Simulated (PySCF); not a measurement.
```yaml
atoms:
  - { symbol: N, position_ang: [2.2188, -0.6246, 0.4342] }
  - { symbol: Si, position_ang: [0.9581, 0.2249, -0.3925] }
  - { symbol: C, position_ang: [-0.1906, 1.3963, 0.5038] }
  - { symbol: C, position_ang: [-1.4890, 0.9055, 0.4736] }
  - { symbol: C, position_ang: [-1.6895, -0.2944, -0.1606] }
  - { symbol: C, position_ang: [-0.4964, -0.9672, -0.7373] }
  - { symbol: H, position_ang: [1.9773, -1.2011, 1.2253] }
  - { symbol: H, position_ang: [3.0747, -0.1306, 0.6262] }
  - { symbol: H, position_ang: [1.6076, 0.7747, -1.5858] }
  - { symbol: H, position_ang: [0.0281, 2.3351, 0.9856] }
  - { symbol: H, position_ang: [-2.3133, 1.4391, 0.9285] }
  - { symbol: H, position_ang: [-2.6653, -0.7492, -0.2445] }
  - { symbol: H, position_ang: [-0.3637, -1.9498, -0.2794] }
  - { symbol: H, position_ang: [-0.6574, -1.1594, -1.7992] }
```

Geometry: GFN2-xTB.

Computed with UKS B3LYP, pcH-1 on C H N Si, non-relativistic, mean-field spin-orbit, GIAO in PySCF 2.14.0, density-fitted response routines.

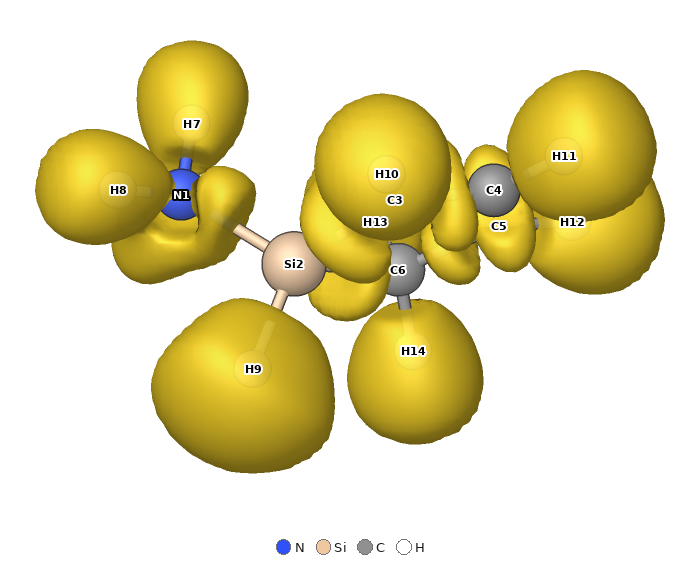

C₄H₈NSi (doublet). Isosurface of the ELF at 0.8 (yellow), seen from one side. Core shells and regions of very low density are left out.

### Describe the localisation domains.

At this value the surface marks out three regions between bonded C–C atoms (shared pairs), two regions between bonded C–Si atoms (shared pairs), six regions around hydrogen nuclei and one joined region spread over several atoms (H, N), in which their bonds and any lone pairs are merged.

Values along some short contacts:
C–C (1.37 Å): the ELF peaks at about 0.95 between the atoms, as expected for a covalent bond. Si–N (1.73 Å): the ELF peaks at about 0.90 between the atoms, as expected for a polar covalent bond.

Timing: the PySCF run behind this (14 atoms in its input) took 43 s of wall time on one thread of Arm Neoverse V2, with a peak memory of 0.86 GiB. The host was shared with other jobs, which can slow a run.
